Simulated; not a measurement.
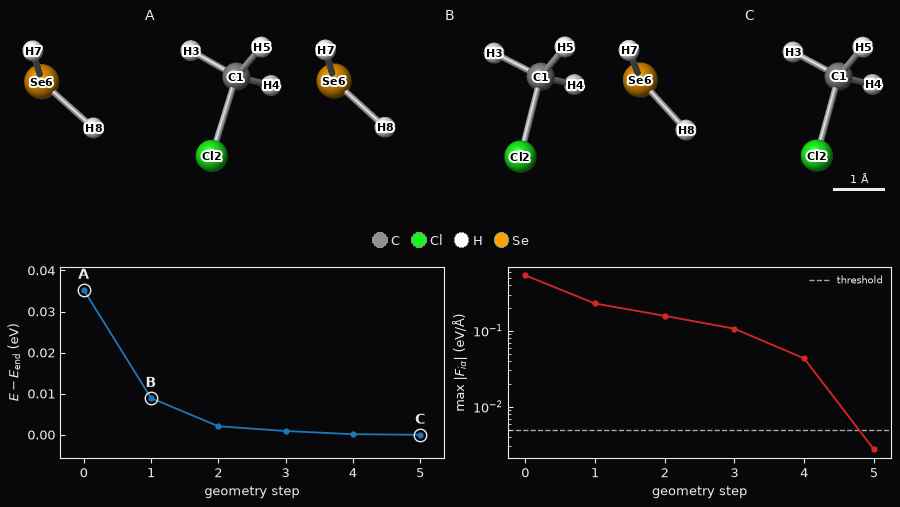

Frames of a relaxation of CH5ClSe, marked on the history of the run. Style: ball-and-stick. Shown face on.

Level of theory: RKS PBE0-D4/def2-TZVP. (force threshold 0.005 eV/Å; at most 200 steps)

**What happens along the run?**

The atom that moves furthest after the best rigid fit is H8 (0.16 Å). By element the largest moves are H 0.16 Å, Cl 0.10 Å, C 0.05 Å, Se 0.04 Å. Among the contacts that change: Se6–H8 1.491 → 1.469 Å, C1–Cl2 1.797 → 1.776 Å, C1–H3 1.107 → 1.088 Å, Se6–H7 1.484 → 1.467 Å. The energy falls by 0.035 eV in 5 geometry steps. Largest force component: 0.54 eV/Å at the start, 0.0028 eV/Å at the end. From step 0 to 1: Cl and H atoms move most (0.17 Å), energy −0.026 eV. From step 1 to 5: Se6 moves most (0.13 Å), energy −0.009 eV.

```tsv
step	E − E(0), eV	largest force component, eV/Å
0	0.0000	0.5370
1	-0.0263	0.2285
2	-0.0332	0.1572
3	-0.0344	0.1064
4	-0.0351	0.0433
5	-0.0353	0.0028
```

Limits of the set-up: the start holds two separate molecules, 2.5 Å apart at their closest, whose relative position is a soft coordinate.

Time and hardware: the PBE0-D4/def2-TZVP relaxation behind this (8 atoms in its input) needed 13 s of wall time on 4 threads of Arm Neoverse V1. The command was `dft run in.yaml --threads 4 --pin off --events-out ev --progress --plain --max-ram 9574MiB`. The host was shared, and the program was a development build.
